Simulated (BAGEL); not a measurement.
# [C4H5]+ (SMILES C[c+]1cc1): PBE0/6-311+G(d,p) (density fitting with qzvpp-jkfit)

Aim: the energy change on altering one bond length of [C4H5]+ at PBE0/6-311+G** (density fitting with qzvpp-jkfit), from 2 runs. 

Program for the calculation: BAGEL 1.2.2.

### 1 The system as given

[C4H5]+ has 9 atoms, charge +1, and is taken as a singlet. SMILES: `C[c+]1cc1`. The shape is that of a GFN2-xTB optimisation.

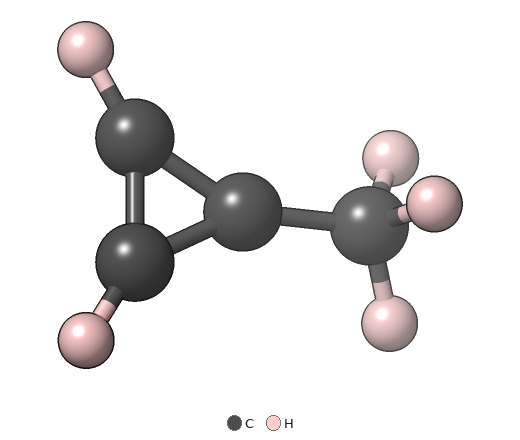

The structure, seen from a chosen angle (carbon dark grey, hydrogen pink).

### 2 The energy at PBE0/6-311+G(d,p) (density fitting with qzvpp-jkfit)

File calc.json:

```json
{ "bagel": [

{
  "title": "molecule",
  "basis": "6-311+gss.json",
  "df_basis": "qzvpp-jkfit",
  "angstrom": true,
  "geometry": [
    { "atom": "C", "xyz": [       0.287760,       1.056530,      -0.748320 ] },
    { "atom": "C", "xyz": [      -0.012710,      -0.072660,       0.066140 ] },
    { "atom": "C", "xyz": [       0.288920,      -1.353180,       0.528330 ] },
    { "atom": "C", "xyz": [      -0.826680,      -0.720820,       0.994510 ] },
    { "atom": "H", "xyz": [      -0.218800,       0.916560,      -1.712850 ] },
    { "atom": "H", "xyz": [      -0.108220,       1.980620,      -0.324400 ] },
    { "atom": "H", "xyz": [       1.354140,       1.132640,      -0.964490 ] },
    { "atom": "H", "xyz": [       0.925720,      -2.212240,       0.535820 ] },
    { "atom": "H", "xyz": [      -1.690120,      -0.727440,       1.625270 ] }
  ]
},

{ "title": "ks", "xc_func": "pbe0", "charge": 1 },

{ "title": "print", "file": "orbitals.molden", "orbitals": true }

]}
```

The basis set 6-311+G** is read from a file made from the Basis Set Exchange's data (not shown).

Launch:

```console
BAGEL_NUM_THREADS=1 BAGEL calc.json > calc.out
```

The program printed:

```text
* using 1 threads per process

  ===============================================================
  ===============================================================

  *** Geometry ***

  { "atom" : "C", "xyz" : [      0.543788,      1.996552,     -1.414120 ] },
  { "atom" : "C", "xyz" : [     -0.024018,     -0.137308,      0.124986 ] },
  { "atom" : "C", "xyz" : [      0.545980,     -2.557140,      0.998399 ] },
  { "atom" : "C", "xyz" : [     -1.562199,     -1.362152,      1.879352 ] },
  { "atom" : "H", "xyz" : [     -0.413472,      1.732047,     -3.236817 ] },
  { "atom" : "H", "xyz" : [     -0.204506,      3.742829,     -0.613027 ] },
  { "atom" : "H", "xyz" : [      2.558954,      2.140379,     -1.822622 ] },
  { "atom" : "H", "xyz" : [      1.749357,     -4.180528,      1.012553 ] },
  { "atom" : "H", "xyz" : [     -3.193864,     -1.374662,      3.071315 ] },

  Number of auxiliary basis functions:      390

  Since a DF basis is specified, we compute 2- and 3-index integrals:
    o Being stored without compression. Storage requirement is 0.043 GB

  Number of basis functions:      118
  Number of electrons      :       29

    * METHOD: MOLECULE                             0.17

  *** Kohn-Sham DFT ***

    * Removing 16430 points whose weight is below 1.00e-10
    * Grid points: 117724

  === Nuclear Repulsion ===
   102.7254451263

       - DIIS with orbital gradients will be used.

  === KS iteration (pbe0 / 6-311+gss.json) ===
      0       -108.54513702          0.17628607           0.36
      1       -100.54830701          0.16500034           0.34
      2       -115.88240795          0.17358684           0.35
      3       -143.67044935          0.09114627           0.35
      4       -153.74937798          0.05594353           0.35
      5       -153.92103217          0.04959867           0.34
      6       -154.26508626          0.04037627           0.34
      7       -154.61901612          0.02745616           0.34
      8       -154.82804713          0.01586641           0.34
      9       -154.91536561          0.00219749           0.34
     10       -154.91735219          0.00026859           0.34
     11       -154.91737213          0.00014854           0.34
     12       -154.91737896          0.00006053           0.34
     13       -154.91738030          0.00000641           0.34
     14       -154.91738031          0.00000465           0.34
     15       -154.91738032          0.00000175           0.34
     16       -154.91738032          0.00000029           0.34
     17       -154.91738032          0.00000017           0.34
     18       -154.91738032          0.00000009           0.36
     19       -154.91738032          0.00000004           0.35
     20       -154.91738032          0.00000000           0.34
    * SCF iteration converged.

    * Permanent dipole moment:
           (    0.128493,     0.383747,    -0.223815) a.u.

    * METHOD: KS                                   7.92

    * METHOD: PRINT                                0.02

  ===============================================================
```

Run time: 8.4 s. Hardware: 1 thread of Arm Neoverse V2, shared host; peak memory 0.61 GiB.

### 3 The distorted shape, same level

File input.json:

```json
{ "bagel" : [

{
  "title" : "molecule",
  "basis" : "6-311+gss.json",
  "df_basis" : "qzvpp-jkfit",
  "angstrom" : true,
  "geometry" : [
    { "atom" : "C", "xyz" : [       0.546786,       1.058516,      -0.937544 ] },
    { "atom" : "C", "xyz" : [       0.246316,      -0.070674,      -0.123084 ] },
    { "atom" : "C", "xyz" : [       0.547946,      -1.351194,       0.339106 ] },
    { "atom" : "C", "xyz" : [      -0.567654,      -0.718834,       0.805286 ] },
    { "atom" : "H", "xyz" : [       0.040226,       0.918546,      -1.902074 ] },
    { "atom" : "H", "xyz" : [       0.150806,       1.982606,      -0.513624 ] },
    { "atom" : "H", "xyz" : [       1.613166,       1.134626,      -1.153714 ] },
    { "atom" : "H", "xyz" : [       1.184746,      -2.210254,       0.346596 ] },
    { "atom" : "H", "xyz" : [      -1.690120,      -0.727440,       1.625270 ] }
  ]
},

{
  "title" : "ks",
  "xc_func" : "pbe0",
  "charge" : 1
},

{
  "title" : "print",
  "file" : "orbitals.molden",
  "orbitals" : true
}

]}
```

The basis set 6-311+G** is read from a file made from the Basis Set Exchange's data (not shown).

Launch:

```console
BAGEL_NUM_THREADS=1 BAGEL input.json > input.out
```

The program printed:

```text
* using 1 threads per process

  ===============================================================
  ===============================================================

  *** Geometry ***

  { "atom" : "C", "xyz" : [      1.033276,      2.000305,     -1.771701 ] },
  { "atom" : "C", "xyz" : [      0.465470,     -0.133555,     -0.232595 ] },
  { "atom" : "C", "xyz" : [      1.035468,     -2.553387,      0.640817 ] },
  { "atom" : "C", "xyz" : [     -1.072711,     -1.358399,      1.521770 ] },
  { "atom" : "H", "xyz" : [      0.076016,      1.735800,     -3.594399 ] },
  { "atom" : "H", "xyz" : [      0.284982,      3.746582,     -0.970609 ] },
  { "atom" : "H", "xyz" : [      3.048442,      2.144132,     -2.180203 ] },
  { "atom" : "H", "xyz" : [      2.238845,     -4.176775,      0.654972 ] },
  { "atom" : "H", "xyz" : [     -3.193864,     -1.374662,      3.071315 ] },

  Number of auxiliary basis functions:      390

  Since a DF basis is specified, we compute 2- and 3-index integrals:
    o Being stored without compression. Storage requirement is 0.043 GB

  Number of basis functions:      118
  Number of electrons      :       29

    * METHOD: MOLECULE                             0.17

  *** Kohn-Sham DFT ***

    * Removing 16088 points whose weight is below 1.00e-10
    * Grid points: 118066

  === Nuclear Repulsion ===
   101.6301973220

       - DIIS with orbital gradients will be used.

  === KS iteration (pbe0 / 6-311+gss.json) ===
      0       -110.75420732          0.17996225           0.36
      1       -103.81421847          0.15731036           0.36
      2       -115.74597080          0.16752798           0.35
      3       -143.90775300          0.08982603           0.34
      4       -153.39208602          0.06229159           0.34
      5       -154.32645109          0.03587850           0.35
      6       -154.31619415          0.03780959           0.35
      7       -154.47098063          0.03241673           0.35
      8       -154.80001699          0.01418570           0.34
      9       -154.86149917          0.00735649           0.34
     10       -154.87871036          0.00215055           0.34
     11       -154.88053873          0.00024526           0.34
     12       -154.88055979          0.00005872           0.34
     13       -154.88056110          0.00001321           0.34
     14       -154.88056116          0.00000417           0.34
     15       -154.88056117          0.00000202           0.34
     16       -154.88056117          0.00000057           0.34
     17       -154.88056117          0.00000024           0.34
     18       -154.88056117          0.00000007           0.34
     19       -154.88056117          0.00000003           0.34
     20       -154.88056117          0.00000001           0.35
     21       -154.88056117          0.00000001           0.36
    * SCF iteration converged.

    * Permanent dipole moment:
           (    0.241862,     0.390094,    -0.311213) a.u.

    * METHOD: KS                                   8.27

    * METHOD: PRINT                                0.02

  ===============================================================
```

Run time: 8.7 s. Hardware: 1 thread of Arm Neoverse V2, shared host; peak memory 0.61 GiB.

### 4 Results

Level: PBE0/6-311+G** (density fitting with qzvpp-jkfit).

| quantity | value |
| --- | --- |
| first shape: total energy | -154.91738 Eh |
| first shape: HOMO energy | -15.75 eV |
| first shape: LUMO energy | -7.20 eV |
| first shape: HOMO–LUMO gap | 8.55 eV |
| distorted shape: total energy | -154.88056 Eh |
| distorted shape: HOMO energy | -15.50 eV |
| distorted shape: LUMO energy | -7.04 eV |
| distorted shape: HOMO–LUMO gap | 8.46 eV |
| energy change with the C4–H9 bond stretched from 1.069 to 1.390 Å | 1.002 eV |

With the C4–H9 bond stretched from 1.069 to 1.390 Å the energy rises by 1.00 eV (97 kJ/mol). The first shape isn't relaxed at this level, so the change isn't measured from a minimum.
